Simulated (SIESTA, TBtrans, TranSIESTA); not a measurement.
# 2 layers of Ta in Cu(111), on the host's in-plane sites (relaxed at zero bias, lead layers held): electron transport, part 3 of 4

A study of how the conductance of 2 layers of Ta in Cu(111), on the host's in-plane sites (relaxed at zero bias, lead layers held) changes with the level of theory. The current runs along the third cell vector; the first and last atoms are layers of the leads.

SIESTA 5.4.2, TranSIESTA 5.4.2 and TBtrans 5.4.2; PBE, numerical atomic orbitals (DZP), PseudoDojo norm-conserving files converted to PSML; other levels are named step by step (the session's first sound run).

So far. Step 4 (Self-consistent junction, 0 V): The cycle met its tolerances with 159 electrons missing, so this case is not a sound solution and its transmission is not used. The charge balance is the check that shows it. Step 5 (Self-consistent junction, 0 V, case periodic cell): Counted from each run's Fermi level, the end layer's on-site energies lie 0.060 eV from those of the bulk electrode, a step that scatters a little.

In doubt: a PseudoDojo file used here is known to give poor structures and forces (steps 6, 7, 8, 11), which bears on pressures, cells, forces and phonons.

### Step 6. Transmission at zero bias

This step: PBE, numerical atomic orbitals (DZP), PseudoDojo norm-conserving files converted to PSML; Hamiltonian of the periodic cell between leads' self-energies (TBtrans 5.4.2).

T(E) comes from the Green function of the saved Hamiltonian with both leads attached, energy by energy.

Input file TBT.fdf:

```
TS.Voltage 0 eV
TBT.HS DEV.TSHS
%block TBT.k
  20 0 0 0.0
  0 20 0 0.0
  0 0 1 0.0
%endblock TBT.k
%block TBT.Contour.line
  from -0.62 eV to 0.62 eV
  delta 0.04 eV
  method mid-rule
%endblock TBT.Contour.line
TBT.T.Bulk true
TBT.DOS.Gf true
TBT.T.Eig 0
TBT.Elecs.Eta 0.0001 eV
%include DEV.fdf
```

Run with:

```console
OMP_NUM_THREADS=1 mpirun -n 4 tbtrans TBT.fdf > periodic.tbt0.out
```

Output:

```text
[set-up: chosen lines alone; mixer, timer, moment and ruler lines and repeats of a warning are left out throughout]
                           *  WELCOME TO TBtrans  *
reinit: Reading from file TBT.fdf
reinit: System Label: DEV
tbt: Number of transport k-points = 202
tbt: Electronic temperature (reference)             =  300.0000 K
tbt: No applied bias
tbt:           >> Electrodes <<
tbt: >> Left
tbt:   Chemical shift                               =    0.000000 eV
tbt:   Electronic temperature                       =  300.000000 K
tbt:   Electrode self-energy imaginary Eta          =  0.1000E-03 eV
tbt: >> Right
tbt:   Chemical shift                               =    0.000000 eV
tbt:   Electronic temperature                       =  300.000000 K
tbt:   Electrode self-energy imaginary Eta          =  0.1000E-03 eV
ts:              >> TBtrans contour <<
 Left principal cell is perfect!
 Right principal cell is perfect!
Region (9): [A]-device
  [ 4 -- 12 ]
  [ 1 -- 3 ]
  [ 4 -- 5 ]
  [ 13 -- 15 ]
  [ 10 -- 12 ]
Region (4): [TRI] device region
tbt: [memory] sum of electrode and sparse: 5.242 MB
tbt: Estimated file size of DEV.TBT.nc: 6.891 MB
[...]
Currents (ensure entire Fermi function window):
Left -> Right, V [V] / I [A]:  0.00000     V /  0.00000     A
Left -> Right, V [V] / P [W]:  0.00000     V /  0.00000     W
```

Elapsed: 33 s, on 4 MPI ranks of Arm Neoverse V2, shared host; peak memory 0.18 GiB.

Numbers from this step:

```
transmission at the Fermi level : 0.3701
open channels of the lead       : 0.8022
conductance                     : 0.3669 G₀
conductance per area            : 4.96e14 S/m²
```

One spin. The transmission by energy, zero at the Fermi level:

```
energy (eV)  transmission
     -0.600         0.262
     -0.480         0.297
     -0.320         0.327
     -0.200         0.391
     -0.080         0.418
      0.000         0.370
      0.080         0.329
      0.200         0.336
      0.280         0.355
      0.320         0.349
      0.440         0.333
      0.480         0.305
      0.600         0.308
```

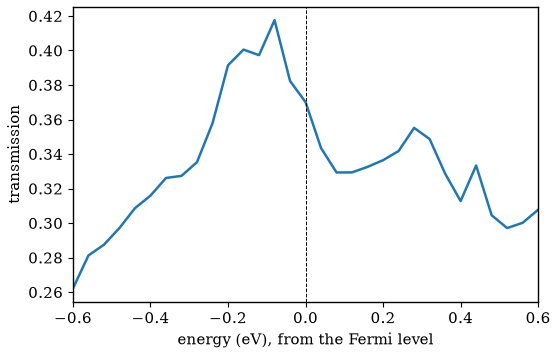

Transmission against energy.

At the mean Fermi level; k in fractions of b1, b2. Transmission by k, the first 40 of 202 rows:

```
   k1         k2  weight         t
-0.45  -1.98e-17   0.005    0.4512
 -0.4   3.68e-18   0.005    0.8891
-0.35  -1.00e-17   0.005    0.9703
 -0.3  -6.07e-18   0.005    0.5297
-0.25  -3.05e-18   0.005  0.008312
 -0.2   1.84e-18   0.005    0.7573
-0.15  -3.04e-18   0.005    0.1107
 -0.1   9.21e-19   0.005  0.004625
-0.05   4.61e-19   0.005  1.35e-12
    0          0  0.0025  3.67e-13
  0.5   6.10e-18  0.0025     0.353
-0.45       0.05   0.005    0.1876
 -0.4       0.05   0.005    0.2053
-0.35       0.05   0.005    0.9436
 -0.3       0.05   0.005    0.8118
-0.25       0.05   0.005    0.9635
 -0.2       0.05   0.005    0.9991
-0.15       0.05   0.005   0.04267
 -0.1       0.05   0.005   0.03472
-0.05       0.05   0.005  2.05e-10
    0       0.05   0.005  1.35e-12
 0.05       0.05   0.005  1.35e-12
  0.1       0.05   0.005  2.04e-10
 0.15       0.05   0.005   0.03462
  0.2       0.05   0.005   0.04266
 0.25       0.05   0.005    0.9992
  0.3       0.05   0.005    0.9638
 0.35       0.05   0.005    0.8118
  0.4       0.05   0.005    0.9436
 0.45       0.05   0.005     0.205
  0.5       0.05   0.005     0.188
-0.45        0.1   0.005    0.7416
 -0.4        0.1   0.005    0.1869
-0.35        0.1   0.005    0.9223
 -0.3        0.1   0.005    0.9138
-0.25        0.1   0.005    0.2694
 -0.2        0.1   0.005      0.87
-0.15        0.1   0.005   0.03429
 -0.1        0.1   0.005  0.001634
-0.05        0.1   0.005   0.03473
```

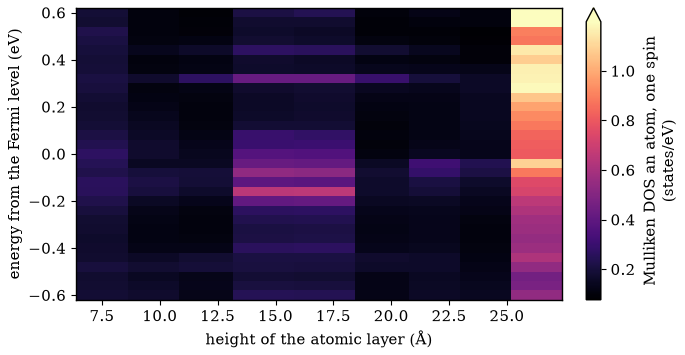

Mulliken DOS an atom, one spin over height of the atomic layer and energy from the Fermi level.

One spin. Open channels of the lead against energy, zero at the Fermi level:

```
energy (eV)  open channels of the lead
     -0.600                      0.712
     -0.520                      0.697
     -0.400                      0.727
     -0.320                      0.757
     -0.240                      0.802
     -0.120                      0.802
     -0.040                      0.802
      0.000                      0.802
      0.040                      0.802
      0.120                      0.802
      0.240                      0.787
      0.320                      0.787
      0.400                      0.787
      0.520                      0.817
      0.600                      0.877
```

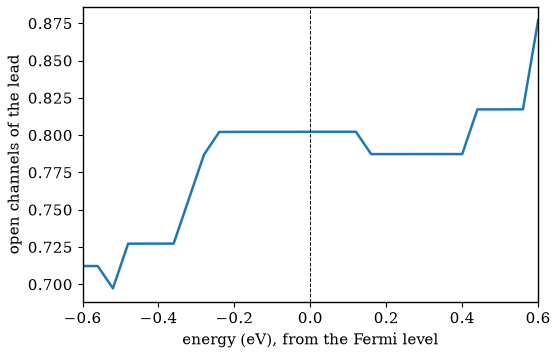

Open channels of the lead against energy.

One spin; device region. Density of states, device against energy, zero at the Fermi level; read off at these points:

```
energy (eV)  density of states, device (states/eV)
     -0.600                                   1.93
     -0.480                                   1.97
     -0.440                                   2.00
     -0.320                                   1.74
     -0.200                                   2.41
     -0.160                                   3.16
     -0.080                                   3.23
      0.000                                   2.49
      0.080                                   2.25
      0.200                                   2.08
      0.320                                   3.30
      0.440                                   2.59
      0.480                                   1.95
      0.600                                   2.59
```

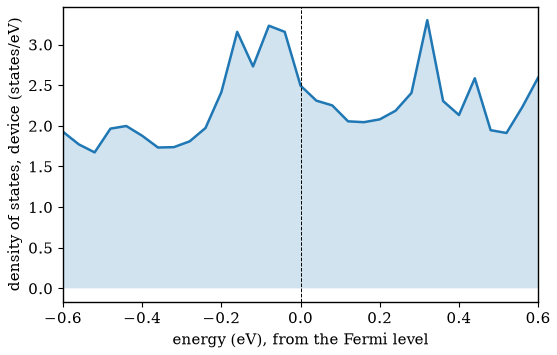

Density of states, device against energy.

The conductance is 0.367 G0. The layers next to the electrodes carry up to 6.4 times the density of states of their neighbours, as a mean over the energy window, which a clean join to the bulk electrodes would not give, so these densities of states aren't the junction's own. In two junctions of this kind that were run again with their own Hamiltonian in the electrode layers, the excess vanished and the conductance moved by 4 and 5 % (one of them with a smaller broadening too); single k-points can move more. By hand: With G0 = 2e²/h = 77.48 µS, G = 0.367 × 77.48 µS = 28.4 µS, a resistance of 35.2 kΩ a cell. Per area that is a resistance of 0.00202 Ω µm², or 1.09 fΩ m² once the contact resistance of the lead's 0.8022 channels (thermal mean) is taken off.

### Step 7. The junction at zero bias, case basis SZP, periodic cell

This step: PBE, numerical atomic orbitals (SZP), PseudoDojo norm-conserving files converted to PSML; periodic run of the junction (SIESTA 5.4.2).

Changed here: basis SZP, periodic cell. A smaller basis is cheaper as a rule and a larger one more complete; the conductance shows what that is worth. The electrode was run again at this level first.

Input file DEV.fdf:

```
SystemLabel DEV
NumberOfAtoms 15
NumberOfSpecies 2
%block ChemicalSpeciesLabel
  1 29 Cu
  2 73 Ta
%endblock ChemicalSpeciesLabel
LatticeConstant 1.0 Ang
%block LatticeVectors
  2.573869 0.000000 0.000000
  1.286934 2.229036 0.000000
  0.000000 0.000000 33.698601
%endblock LatticeVectors
AtomicCoordinatesFormat Ang
%block AtomicCoordinatesAndAtomicSpecies
  0.000000 0.000000 1.050777 1
  1.286934 0.743012 3.152332 1
  2.573869 1.486024 5.253887 1
  0.000004 0.000002 7.494677 1
  1.287059 0.743091 9.734554 1
  2.573867 1.486024 11.952823 1
  -0.000040 -0.000024 14.399868 2
  1.286926 0.743009 17.200765 2
  2.573907 1.486055 19.645558 1
  0.000404 0.000371 21.863503 1
  1.286973 0.743045 24.093342 1
  2.573873 1.486027 26.282589 1
  0.000000 0.000000 28.444714 1
  1.286934 0.743012 30.546269 1
  2.573869 1.486024 32.647824 1
%endblock AtomicCoordinatesAndAtomicSpecies
XC.Functional GGA
XC.Authors PBE
PAO.BasisSize SZP
PAO.EnergyShift 0.01 Ry
PAO.SplitNorm 0.15
Mesh.Cutoff 300 Ry
ElectronicTemperature 300 K
Spin non-polarized
MaxSCFIterations 200
SCF.MustConverge true
SCF.DM.Tolerance 0.0001
SCF.H.Tolerance 0.001 eV
SCF.Mixer.Method Pulay
SCF.Mixer.Weight 0.05
SCF.Mixer.History 10
WriteMullikenPop 1
%block kgrid.MonkhorstPack
  10 0 0 0.0
  0 10 0 0.0
  0 0 2 0.0
%endblock kgrid.MonkhorstPack
%block TS.Elecs
  Left
  Right
%endblock TS.Elecs
%block TS.Elec.Left
  HS ELEC.TSHS
  DM-init bulk
  chemical-potential Left
  semi-inf-direction -A3
  electrode-position 1
  bulk true
  Eta 0.0001 eV
  Out-of-core true
  tbt.Out-of-core false
%endblock TS.Elec.Left
%block TS.Elec.Right
  HS ELEC.TSHS
  DM-init bulk
  chemical-potential Right
  semi-inf-direction +A3
  electrode-position end -1
  bulk true
  Eta 0.0001 eV
  Out-of-core true
  tbt.Out-of-core false
%endblock TS.Elec.Right
%block TS.ChemPots
  Left
  Right
%endblock TS.ChemPots
%block TS.ChemPot.Left
  mu V/2
  contour.eq
    begin
      C-Left
      T-Left
    end
%endblock TS.ChemPot.Left
%block TS.Contour.C-Left
  part circle
  from -130.0 eV + V/2 to -10 kT + V/2
  points 40
  method g-legendre
%endblock TS.Contour.C-Left
%block TS.Contour.T-Left
  part tail
  from prev to inf
  points 10
  method g-fermi
%endblock TS.Contour.T-Left
%block TS.ChemPot.Right
  mu -V/2
  contour.eq
    begin
      C-Right
      T-Right
    end
%endblock TS.ChemPot.Right
%block TS.Contour.C-Right
  part circle
  from -130.0 eV - V/2 to -10 kT - V/2
  points 40
  method g-legendre
%endblock TS.Contour.C-Right
%block TS.Contour.T-Right
  part tail
  from prev to inf
  points 10
  method g-fermi
%endblock TS.Contour.T-Right
TS.Elecs.Neglect.Principal true
TS.Contours.Eq.Pole 2.5 eV
%block TS.Contours.nEq
  neq
%endblock TS.Contours.nEq
%block TS.Contour.nEq.neq
  part line
  from -|V|/2 - 5 kT to |V|/2 + 5 kT
  delta 0.02 eV
  method mid-rule
%endblock TS.Contour.nEq.neq
Diag.ParallelOverK true
SaveElectrostaticPotential true
DM.UseSaveDM true
SolutionMethod diagon
TS.HS.Save true
```

Run with:

```console
OMP_NUM_THREADS=1 mpirun -n 4 siesta DEV.fdf > szp.scf0.out
```

Output:

```text
[...]
initatomlists: Number of atoms, orbitals, and projectors:     15   195   298
siesta: k-grid: Number of k-points = 116
Attempting to read DM from file... Failed...
InitMesh: MESH = 24 x 24 x 360 = 207360
[...]
iscf     Eharris(eV)        E_KS(eV)     FreeEng(eV)     dDmax    Ef(eV) dHmax(eV)
[...]
scf:   29   -70592.617379   -70592.617380   -70592.630487  0.000039 -1.534775  0.003729
   scf:   30   -70592.617375   -70592.617378   -70592.630488  0.000033 -1.534840  0.002918
   scf:   31   -70592.617370   -70592.617374   -70592.630488  0.000048 -1.534949  0.001467
   scf:   32   -70592.617372   -70592.617373   -70592.630488  0.000013 -1.535017  0.000822
[...]
SCF Convergence by DM+H criterion
max |DM_out - DM_in|         :     0.0000126124
max |H_out - H_in|      (eV) :     0.0008221143
SCF cycle converged after 32 iterations
siesta:         Total =  -70592.617373
siesta:         Fermi =      -1.535017
Job completed
```

It took 43 s on 4 MPI ranks; peak memory 0.8 GiB.

Counted from each run's Fermi level, the end layer's on-site energies lie 0.083 eV from those of the bulk electrode, a step that scatters a little. The largest force on an atom between the electrode layers is 0.34 eV/Å.

### Step 8. T(E) at 0 V

This step: PBE, numerical atomic orbitals (SZP), PseudoDojo norm-conserving files converted to PSML; Hamiltonian of the periodic cell between leads' self-energies (TBtrans 5.4.2).

TBT.fdf is that of step 6.

Run with:

```console
OMP_NUM_THREADS=1 mpirun -n 4 tbtrans TBT.fdf > szp.tbt0.out
```

Output:

```text
[set-up: chosen lines alone; mixer, timer, moment and ruler lines and repeats of a warning are left out throughout]
                           *  WELCOME TO TBtrans  *
reinit: Reading from file TBT.fdf
reinit: System Label: DEV
tbt: Number of transport k-points = 202
tbt: Electronic temperature (reference)             =  300.0000 K
tbt: No applied bias
tbt:           >> Electrodes <<
tbt: >> Left
tbt:   Chemical shift                               =    0.000000 eV
tbt:   Electronic temperature                       =  300.000000 K
[...]
tbt:   Electronic temperature                       =  300.000000 K
tbt:   Electrode self-energy imaginary Eta          =  0.1000E-03 eV
ts:              >> TBtrans contour <<
 Left principal cell is perfect!
 Right principal cell is perfect!
Region (9): [A]-device
  [ 4 -- 12 ]
  [ 1 -- 3 ]
  [ 4 -- 5 ]
  [ 13 -- 15 ]
  [ 10 -- 12 ]
Region (4): [TRI] device region
tbt: [memory] sum of electrode and sparse: 3.253 MB
tbt: Estimated file size of DEV.TBT.nc: 4.741 MB
[...]
Currents (ensure entire Fermi function window):
Left -> Right, V [V] / I [A]:  0.00000     V /  0.00000     A
Left -> Right, V [V] / P [W]:  0.00000     V /  0.00000     W
```

The job ended after 13 s (4 MPI ranks; peak memory 0.19 GiB).

One spin. Table of transmission by energy, zero at the Fermi level:

```
energy (eV)  transmission
     -0.600         0.255
     -0.480         0.251
     -0.360         0.306
     -0.320         0.292
     -0.200         0.289
     -0.080         0.374
      0.000         0.327
      0.080         0.301
      0.200         0.264
      0.320         0.253
      0.480         0.271
      0.520         0.272
      0.600         0.267
```

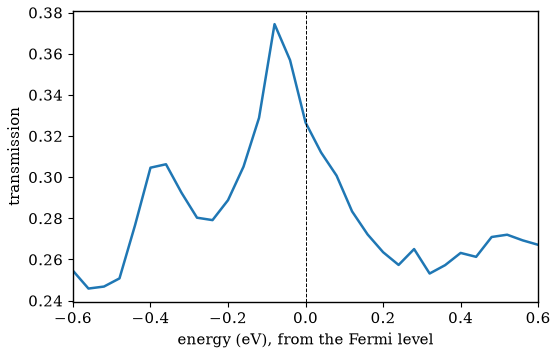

Transmission against energy.

The conductance is 0.331 G0, 9.9 % under that of the case periodic cell. The layers next to the electrodes carry up to 4.1 times the density of states of their neighbours, as a mean over the energy window, which a clean join to the bulk electrodes would not give, so these densities of states aren't the junction's own. In two junctions of this kind that were run again with their own Hamiltonian in the electrode layers, the excess vanished and the conductance moved by 4 and 5 % (one of them with a smaller broadening too); single k-points can move more. Per area that is a resistance of 0.00224 Ω µm², or 1.32 fΩ m² once the contact resistance of the lead's 0.8022 channels (thermal mean) is taken off.

### Step 9. Self-consistent junction, 0 V, case functional LDA, periodic cell

This step: LDA, numerical atomic orbitals (DZP), PseudoDojo norm-conserving files converted to PSML; periodic run of the junction (SIESTA 5.4.2).

Changed here: functional LDA, periodic cell. The functional moves the levels of the channel against the Fermi level. The electrode was run again at this level first.

Changes to DEV.fdf since step 7:

```diff
@@ -31,5 +31,5 @@
 %endblock AtomicCoordinatesAndAtomicSpecies
-XC.Functional GGA
-XC.Authors PBE
-PAO.BasisSize SZP
+XC.Functional LDA
+XC.Authors PW92
+PAO.BasisSize DZP
 PAO.EnergyShift 0.01 Ry
```

Run with:

```console
OMP_NUM_THREADS=1 mpirun -n 4 siesta DEV.fdf > lda.scf0.out
```

Output:

```text
[...]
initatomlists: Number of atoms, orbitals, and projectors:     15   285   298
siesta: k-grid: Number of k-points = 116
Attempting to read DM from file... Failed...
InitMesh: MESH = 24 x 24 x 360 = 207360
[...]
iscf     Eharris(eV)        E_KS(eV)     FreeEng(eV)     dDmax    Ef(eV) dHmax(eV)
[...]
scf:   30   -70547.162415   -70547.162419   -70547.175112  0.000151 -1.812860  0.002310
   scf:   31   -70547.162417   -70547.162418   -70547.175112  0.000043 -1.812953  0.001961
   scf:   32   -70547.162415   -70547.162417   -70547.175112  0.000058 -1.812952  0.001081
   scf:   33   -70547.162417   -70547.162417   -70547.175112  0.000032 -1.812970  0.000560
[...]
SCF Convergence by DM+H criterion
max |DM_out - DM_in|         :     0.0000320574
max |H_out - H_in|      (eV) :     0.0005598770
SCF cycle converged after 33 iterations
siesta:         Total =  -70547.162417
siesta:         Fermi =      -1.812970
Job completed
```

Elapsed: 95 s, on 4 MPI ranks; peak memory 0.89 GiB.

Counted from each run's Fermi level, the end layer's on-site energies lie 0.062 eV from those of the bulk electrode, a step that scatters a little.

### Step 10. Transmission at zero bias

This step: LDA, numerical atomic orbitals (DZP), PseudoDojo norm-conserving files converted to PSML; Hamiltonian of the periodic cell between leads' self-energies (TBtrans 5.4.2).

TBT.fdf is that of step 8.

Run with:

```console
OMP_NUM_THREADS=1 mpirun -n 4 tbtrans TBT.fdf > lda.tbt0.out
```

Output:

```text
[set-up: chosen lines alone; mixer, timer, moment and ruler lines and repeats of a warning are left out throughout]
                           *  WELCOME TO TBtrans  *
reinit: Reading from file TBT.fdf
reinit: System Label: DEV
tbt: Number of transport k-points = 202
tbt: Electronic temperature (reference)             =  300.0000 K
tbt: No applied bias
tbt:           >> Electrodes <<
tbt: >> Left
tbt:   Chemical shift                               =    0.000000 eV
tbt:   Electronic temperature                       =  300.000000 K
[...]
tbt:   Electronic temperature                       =  300.000000 K
tbt:   Electrode self-energy imaginary Eta          =  0.1000E-03 eV
ts:              >> TBtrans contour <<
 Left principal cell is perfect!
 Right principal cell is perfect!
Region (9): [A]-device
  [ 4 -- 12 ]
  [ 1 -- 3 ]
  [ 4 -- 5 ]
  [ 13 -- 15 ]
  [ 10 -- 12 ]
Region (5): [TRI] device region
tbt: [memory] sum of electrode and sparse: 5.281 MB
tbt: Estimated file size of DEV.TBT.nc: 6.891 MB
[...]
Currents (ensure entire Fermi function window):
Left -> Right, V [V] / I [A]:  0.00000     V /  0.00000     A
Left -> Right, V [V] / P [W]:  0.00000     V /  0.00000     W
```

Run time: 33 s. Hardware: 4 MPI ranks; peak memory 0.2 GiB.

One spin. Table of transmission by energy, zero at the Fermi level:

```
energy (eV)  transmission
     -0.600         0.264
     -0.520         0.287
     -0.440         0.333
     -0.400         0.332
     -0.320         0.329
     -0.240         0.359
     -0.160         0.430
     -0.120         0.429
     -0.040         0.386
      0.000         0.379
      0.040         0.362
      0.120         0.328
      0.160         0.328
      0.240         0.332
      0.320         0.351
      0.400         0.327
      0.440         0.325
      0.520         0.292
      0.600         0.287
```

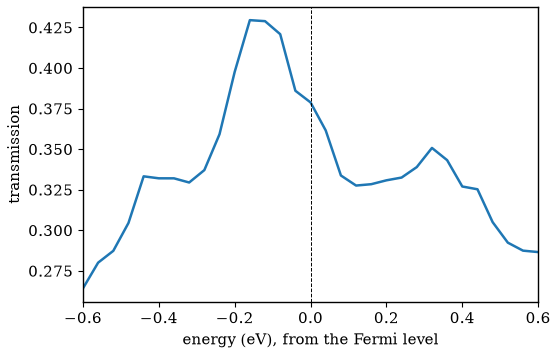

Transmission, plotted against energy.

The conductance is 0.376 G0, 2.5 % over that of the case periodic cell. The layers next to the electrodes carry up to 5.4 times the density of states of their neighbours, as a mean over the energy window, which a clean join to the bulk electrodes would not give, so these densities of states aren't the junction's own. In two junctions of this kind that were run again with their own Hamiltonian in the electrode layers, the excess vanished and the conductance moved by 4 and 5 % (one of them with a smaller broadening too); single k-points can move more. Per area that is a resistance of 0.00197 Ω µm², or 1.04 fΩ m² once the contact resistance of the lead's 0.7988 channels (thermal mean) is taken off.

### Step 11. The junction at zero bias

This step: PBE, numerical atomic orbitals (DZP), PseudoDojo norm-conserving files converted to PSML; periodic run of the junction (SIESTA 5.4.2).

 The transverse mesh named in this case acts in the transmission step alone.

Changes to DEV.fdf since step 9:

```diff
@@ -31,4 +31,4 @@
 %endblock AtomicCoordinatesAndAtomicSpecies
-XC.Functional LDA
-XC.Authors PW92
+XC.Functional GGA
+XC.Authors PBE
 PAO.BasisSize DZP
```

Run with:

```console
OMP_NUM_THREADS=1 mpirun -n 4 siesta DEV.fdf > dense.scf0.out
```

Output:

```text
[...]
initatomlists: Number of atoms, orbitals, and projectors:     15   285   298
siesta: k-grid: Number of k-points = 116
Attempting to read DM from file... Failed...
InitMesh: MESH = 24 x 24 x 360 = 207360
[...]
iscf     Eharris(eV)        E_KS(eV)     FreeEng(eV)     dDmax    Ef(eV) dHmax(eV)
[...]
scf:   32   -70597.437778   -70597.437777   -70597.450012  0.000111 -1.421906  0.002914
   scf:   33   -70597.437775   -70597.437776   -70597.450012  0.000124 -1.422105  0.001598
   scf:   34   -70597.437774   -70597.437775   -70597.450012  0.000046 -1.422148  0.001350
   scf:   35   -70597.437774   -70597.437774   -70597.450012  0.000026 -1.422150  0.000990
[...]
SCF Convergence by DM+H criterion
max |DM_out - DM_in|         :     0.0000261897
max |H_out - H_in|      (eV) :     0.0009900654
SCF cycle converged after 35 iterations
siesta:         Total =  -70597.437774
siesta:         Fermi =      -1.422150
Job completed
```

Run time: 1.7 min. Hardware: 4 MPI ranks; peak memory 0.89 GiB.

Counted from each run's Fermi level, the end layer's on-site energies lie 0.060 eV from those of the bulk electrode, a step that scatters a little.

(Part 3 of 4 ends here.)

[Logs are printed without paths, hosts, clocks, repeated set-up lines and the standing remarks that a program may print on its own settings, such as how far it seeks lower states.]

[Hosts, paths, dates, database ids (printed as entryN), source tags and the programs' standing remarks are cut or masked in the printed files.]

[The hand estimate by Mott's formula is printed only where it lies within 25 % of the full integral.]
